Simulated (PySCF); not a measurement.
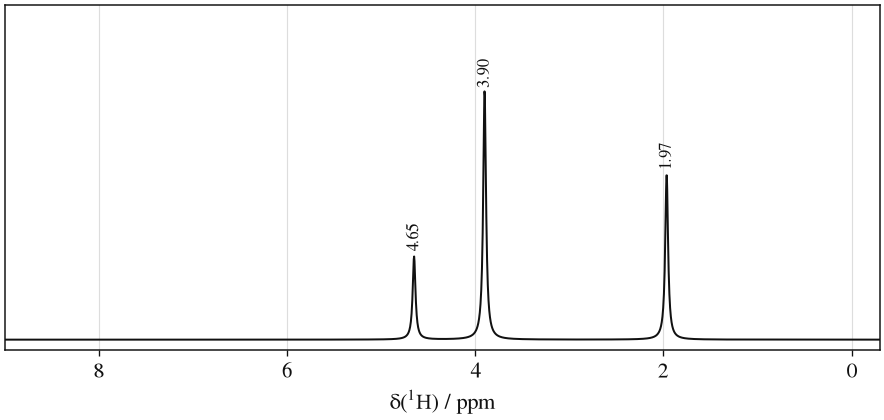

GIAO shifts, PBE0/pcSseg-1 with PySCF 2.14.0, at a GFN2-xTB geometry (no frequency check), against TMS for ¹H computed at the same level. Gas phase, fully decoupled, line heights follow the number of nuclei, widths are arbitrary (no quadrupolar broadening); values of one conformer, averaged over nuclei that symmetry or rotation about single bonds exchange, these motions taken as fast; other conformers aren't averaged in. Protons on N, O or S are those of the isolated molecule, without hydrogen bonds to neighbours or exchange.

**Which structure fits the spectrum?**
A. C₇H₁₀, SMILES C#C/C=C(/C)CC
B. C₄H₆O (ethylketene), SMILES CCC=C=O
C. C₃H₆Cl₂Si₂, SMILES [SiH3]C#C[SiH2]C(Cl)Cl
D. CH₆O₃Si, SMILES CO[SiH](O)O

D. Its ¹H signals: 4.65 (1 H), 3.90 (3 H), 1.97 (2 H) ppm.

Note: the tight-binding geometry is rougher than a DFT one and adds to the error.

Cost: 4 timed runs behind this (PBE0/pcSseg-1 NMR shielding; inputs of 11 to 17 atoms) took 6.2 to 25 s of wall time each, on one thread of Arm Neoverse V1 or Arm Neoverse V2. The hosts were shared, so the times are rough.
